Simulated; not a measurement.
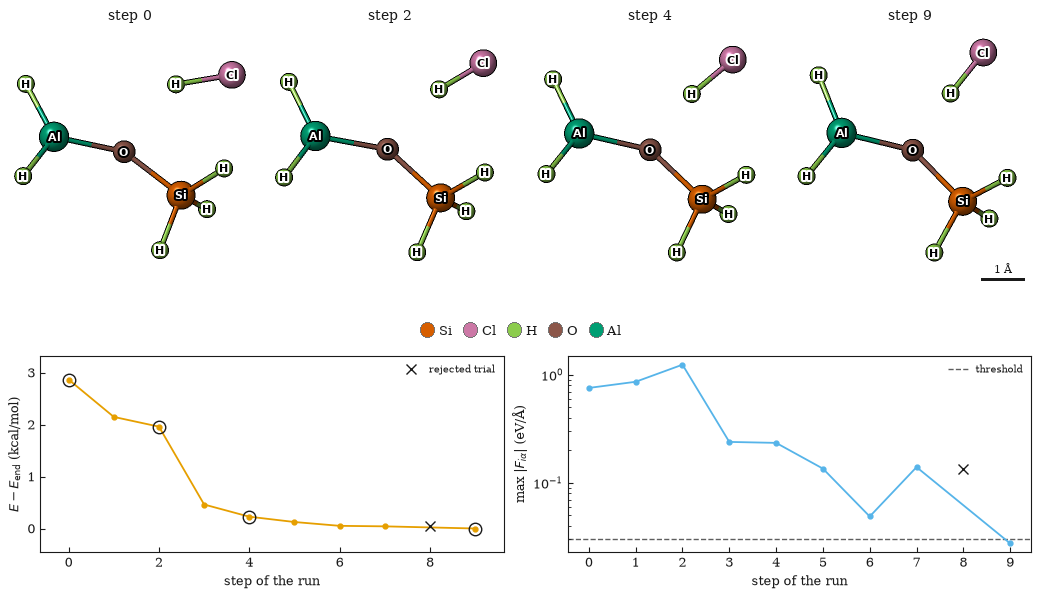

Frames of a relaxation of AlSiH6OCl, marked on the history of the run. Style: ball-and-stick. Shown at a tilt.

The run was meant to prepare an end point of a later path (reaction) calculation, from a guessed geometry; whether the relaxed structure still is that end point isn't judged here.

All numbers below come from an electronic-structure code, RKS PBE/def2-SVP.

Input
```yaml
crystal:
  periodic: [false, false, false]
  atoms:
    - { symbol: Si, position_ang: [-0.207462, -0.185551, -0.402282] }
    - { symbol: Cl, position_ang: [-0.243402, 0.991799, 2.720943] }
    - { symbol: H, position_ang: [0.777258, -0.937988, 0.439937] }
    - { symbol: H, position_ang: [0.114262, 1.278431, -0.433627] }
    - { symbol: H, position_ang: [-0.140087, -0.719753, -1.812911] }
    - { symbol: O, position_ang: [-1.776143, -0.409781, 0.165656] }
    - { symbol: Al, position_ang: [-3.286715, -1.216094, -0.038024] }
    - { symbol: H, position_ang: [-3.421583, -2.294676, -1.204469] }
    - { symbol: H, position_ang: [-4.435024, -0.804196, 0.981155] }
    - { symbol: H, position_ang: [-1.343603, 0.559609, 2.09602] }
basis:
  gaussian: { orbitals: def2-SVP }
hamiltonian:
  xc: pbe
relax:
  f_tol: 0.03
  max_steps: 50
output:
  orbitals: {}
```

Run as
```bash
dft run input.yaml --threads 2 --pin off --max-ram 3072MiB --backend cpu --events-out ev --progress --plain --runs-dir out
```

What happens along the run?

The largest move after the best rigid fit is that of Cl2, 0.87 Å. By element the largest moves are Cl 0.87 Å, H 0.36 Å, Al 0.21 Å, O 0.20 Å, Si 0.17 Å. Among the contacts that change: O6–Al7 1.724 → 1.742 Å, Cl2–H10 1.337 → 1.324 Å, Si1–O6 1.683 → 1.694 Å, Si1–H5 1.510 → 1.505 Å. Among the angles between lasting bonds that change: Si1–O6–Al7 147.0° → 141.6°. Over 8 accepted moves (9 points after the start) the energy falls by 2.87 kcal/mol. The largest force component goes from 0.76 to 0.027 eV/Å. The line search rejected the trial step at point 8 of the run, counted from 0. From step 0 to 2: Cl2 moves most (0.37 Å), energy −0.91 kcal/mol. From step 2 to 4: Cl2 moves most (0.26 Å), energy −1.73 kcal/mol. From step 4 to 9: Cl2 moves most (0.29 Å), energy −0.23 kcal/mol.

Limits of the set-up: the start holds two separate molecules, 2.2 Å apart at their closest, whose relative position is a soft coordinate and is computed without a dispersion correction.

The PBE/def2-SVP relaxation behind this (10 atoms in its input) took 29 s on 2 threads of Arm Neoverse V1, with a peak memory of 0.15 GiB. The host was shared, so the time is rough. The program was a development build.
